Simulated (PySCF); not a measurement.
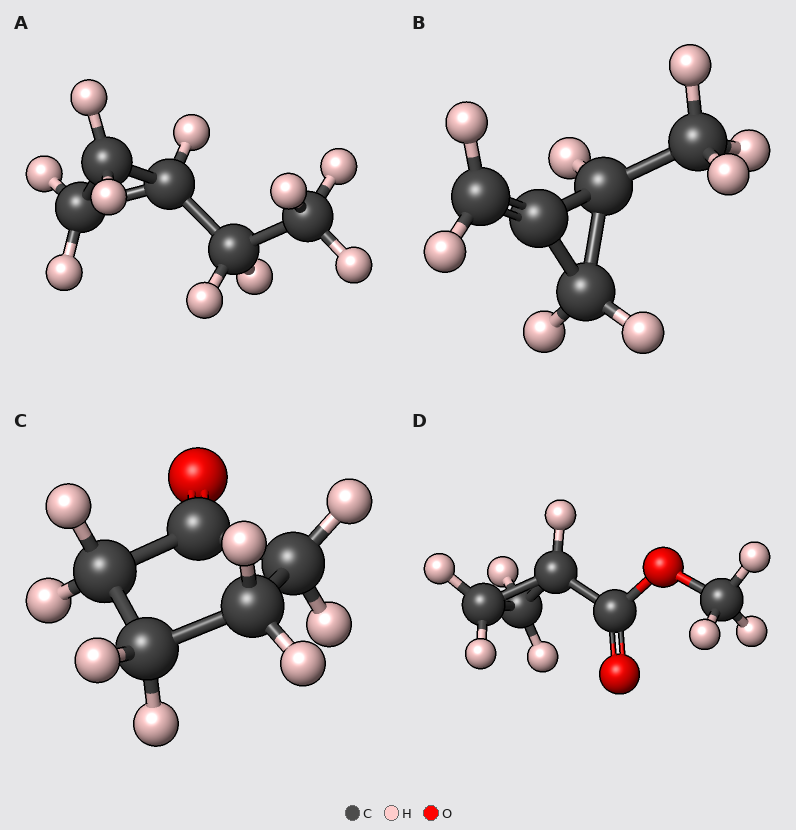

The picture comes from a calculation with PySCF.

> Match each picture to its SMILES.
(1) C=C1C[C@@H]1C
(2) COC(=O)C1CC1
(3) O=C1CCCC1
(4) CCC1CC1

A is (4), B is (1), C is (3), D is (2).

Timing: 4 timed runs behind this (inputs of 13 to 15 atoms) took 20 to 73 s of wall time each, on one thread of Arm Neoverse V1 or Arm Neoverse V2. The hosts were shared with other jobs, which can slow a run.
